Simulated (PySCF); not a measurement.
```xyz
15
charge 0, multiplicity 1
O    -0.2152    0.7496   -1.3101
C     0.5608   -0.0652   -0.8731
C     0.1477   -1.3737   -0.3467
C     1.0655   -2.2245    0.1566
C     2.4866   -1.9107    0.1936
C     2.9897   -0.7515   -0.2835
C     4.4462   -0.4124   -0.3342
Cl    5.3812   -1.1726    0.9676
Cl    5.0936   -0.8734   -1.9367
C     2.0753    0.2702   -0.8445
O     2.4613    1.3399   -1.2491
H    -0.9189   -1.6068   -0.3791
H     0.7530   -3.1931    0.5553
H     3.1706   -2.6444    0.6287
H     4.5829    0.6724   -0.2573
```

What structure does this define?

It has 15 atoms: 7 carbon, 4 hydrogen, 2 chlorine and 2 oxygen (C₇H₄Cl₂O₂). As SMILES it reads `O=C1C=CC=C(C(Cl)Cl)C1=O`. Independent rings (smallest set): 1 of 6 members. Among its groups: ketone, alkene, C–Cl bond. This geometry has C1 symmetry. Coordination: 6 C trigonal planar; 1 C tetrahedral.

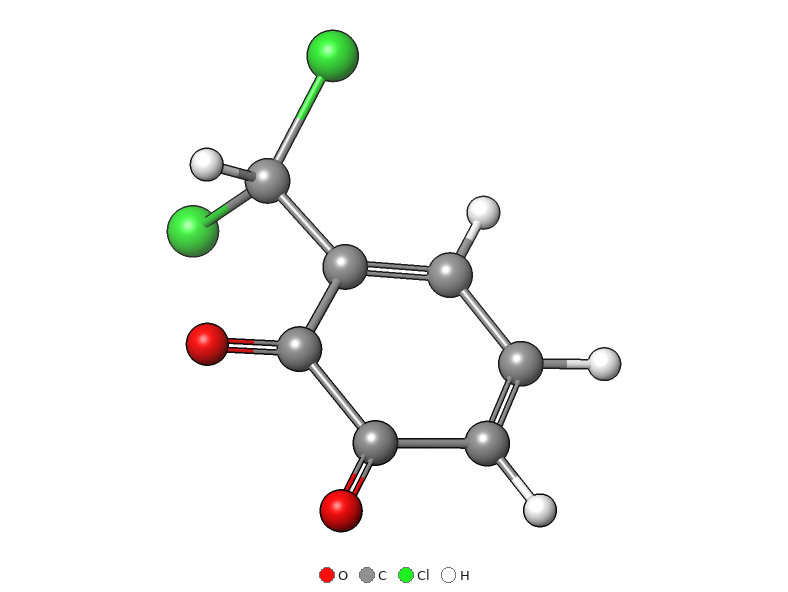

Source: calculation with PySCF.

Cost: the PBE0/pcSseg-1 NMR shielding run behind this (15 atoms in its input) needed 51 s on one thread of Arm Neoverse V1, with a peak memory of 1.2 GiB. The host was shared with other jobs, which can slow a run.
